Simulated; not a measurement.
**CH₃Cl₃OZr: density, localisation and related maps**

Input

```
crystal:
  periodic: [false, false, false]
  atoms:
    - {symbol: C, position_ang: [0.440659, -1.388853, 0.927106]}
    - {symbol: O, position_ang: [0.085333, -0.265007, 0.176653]}
    - {symbol: Zr, position_ang: [-0.392279, 1.236454, -0.825486]}
    - {symbol: Cl, position_ang: [-1.927666, 0.566426, -2.461836]}
    - {symbol: Cl, position_ang: [1.545716, 2.102795, -1.814577]}
    - {symbol: Cl, position_ang: [-1.355535, 2.805887, 0.621671]}
    - {symbol: H, position_ang: [-0.030867, -2.279288, 0.504489]}
    - {symbol: H, position_ang: [1.525840, -1.515424, 0.911471]}
    - {symbol: H, position_ang: [0.108808, -1.262990, 1.960519]}
basis:
  gaussian: {orbitals: def2-TZVPP}
hamiltonian: {xc: pbe0, dispersion: d4}
output: {orbitals: {seedname: orbitals}}
```

Command:

```sh
dft run in.yaml --threads 4 --pin off --events-out ev --progress --plain --max-ram 11315MiB
```

Geometry: PBE0-D4/def2-TZVP; core potentials replace the inner electrons of Zr.

Computed with RKS PBE0-D4/def2-TZVPP.

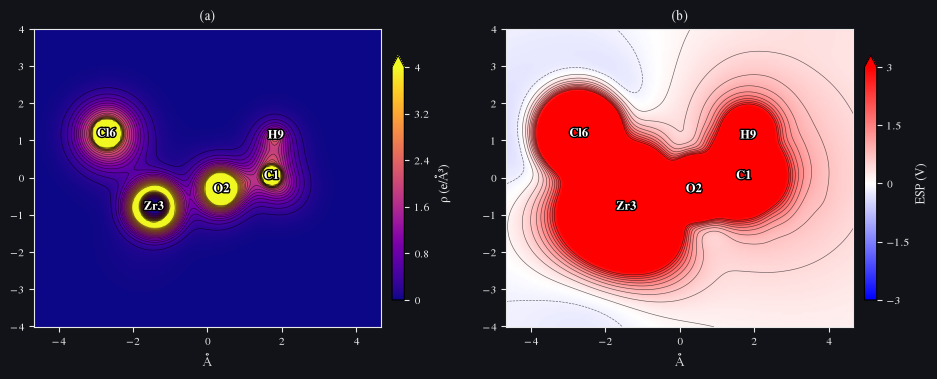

Figure 1. (a) electron density; (b) electrostatic potential on the plane of atoms O2, Zr3 and Cl6.

**Interpret the plot.**

The section cuts through C, O, Zr, Cl and H sites. C–O (1.40 Å): ρ at the midpoint is about 2.1 e/Å³, with its minimum of 1.7 e/Å³ about 0.5 Å from C. Zr–O (1.87 Å): ρ is about 1 e/Å³ halfway. Zr–Cl (2.34 Å): the density is about 0.62 e/Å³ at the midpoint. C–H (1.09 Å): ρ is about 2.1 e/Å³ halfway. In this plane, outside the dense part of the molecule, the potential is most negative (−0.4 V) near Cl6.

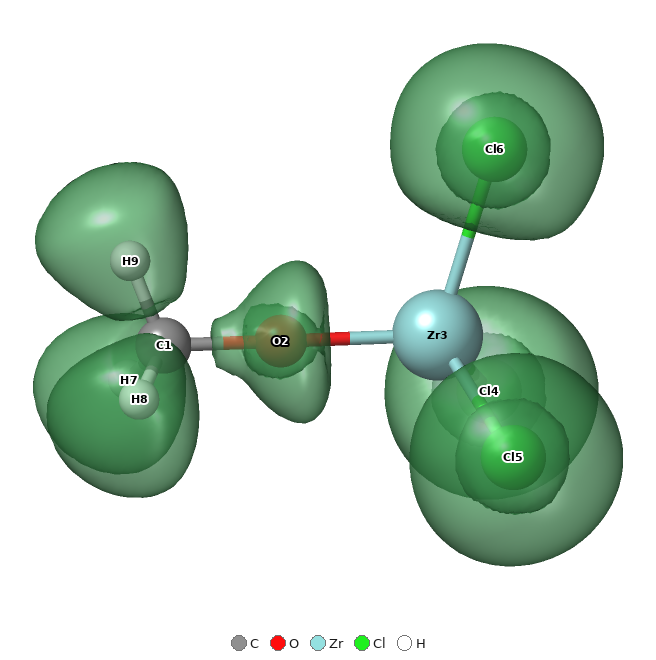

Figure 2. Isosurface of the electron localisation function at 0.75 (green), seen at a tilt. Only the valence region is drawn (cores and ρ < 0.01 e/Å³ removed).

**Where are the electrons localised?**

The surface consists of three regions around hydrogen nuclei, one region on O in which the atom's valence shell and bonds are merged and three regions wrapped around Cl (the valence shell of each). Profiles from the grid: C–O (1.40 Å): the ELF peaks at about 0.90 between the atoms: a polar covalent bond. Zr–O (1.87 Å): the ELF peaks at about 0.75 in the valence shell of O, 0.5 Å from its nucleus, and drops to about 0.25 between the two atoms.

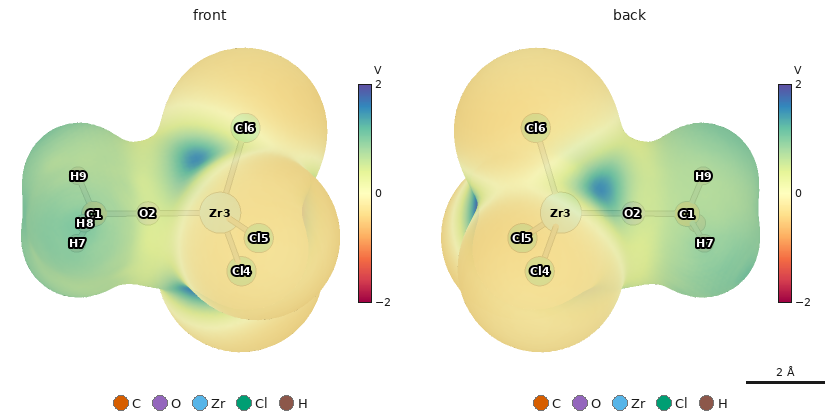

Figure 3. The molecular electrostatic potential painted on the density surface at 0.001 e/bohr³, seen from the front and from behind; red is negative and blue positive.

**Where is the surface potential most negative and most positive?**

The most negative region (about −0.4 V) lies over Cl4, Cl5 and Cl6, the most positive (about +1.6 V) over Zr3.

Time and hardware: the PBE0-D4/def2-TZVPP single point behind this (9 atoms in its input) took 7.5 s of wall time on 4 threads of Arm Neoverse V1. The host was shared, and the program was a development build.
